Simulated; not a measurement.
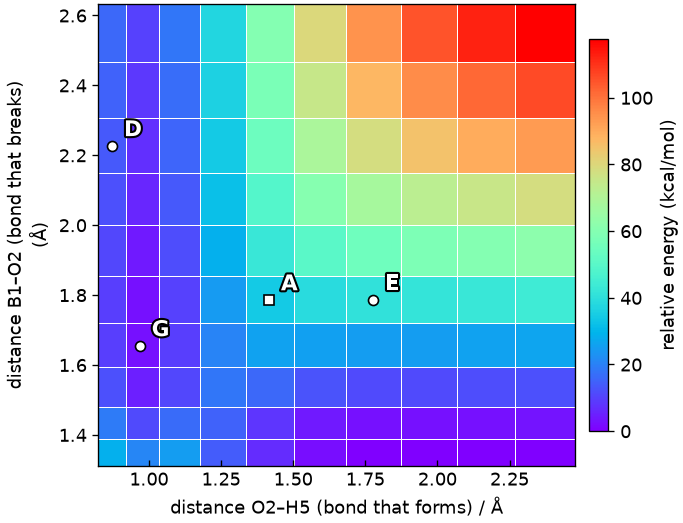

The reacting system BClF2H2O (fragments BF₂HO + ClH where the first distance is long, BClF₂ + H₂O where the second is long). Coordinates scanned: (1) distance O2–H5 (bond that forms); (2) distance B1–O2 (bond that breaks). Relaxed at each point: all other coordinates. Grid: 10 × 10 points. Points are written as (first, second). Energies: kcal/mol, counted from the lowest grid point. Energies and slopes of some neighbouring points disagree (a jump in structure or state, or too coarse a mesh). The reference is spin-restricted, so regions where a bond is pulled apart into radicals lie too high. Level of theory: RKS PBE0-D4/def2-SVP.

Drawn: one coloured cell a grid point, lettered points.

Is E the lowest point of the computed grid?

Answer. No. E lies 41 kcal/mol above the lowest grid point, which is at (1.969 Å, 1.350 Å).

Rank the lettered points by energy, lowest first.

Answer. G (2.5 kcal/mol), D (13 kcal/mol), A (34 kcal/mol), E (41 kcal/mol).

The run behind this (7 atoms in its input) needed 37 min of wall time on one thread of Arm Neoverse V1. Command: `dft run input.yaml --threads 1 --pin off --max-ram 2560MiB --backend cpu --events-out ev --progress --plain --runs-dir out`. The host was shared, so the time is rough. The program was a development build.
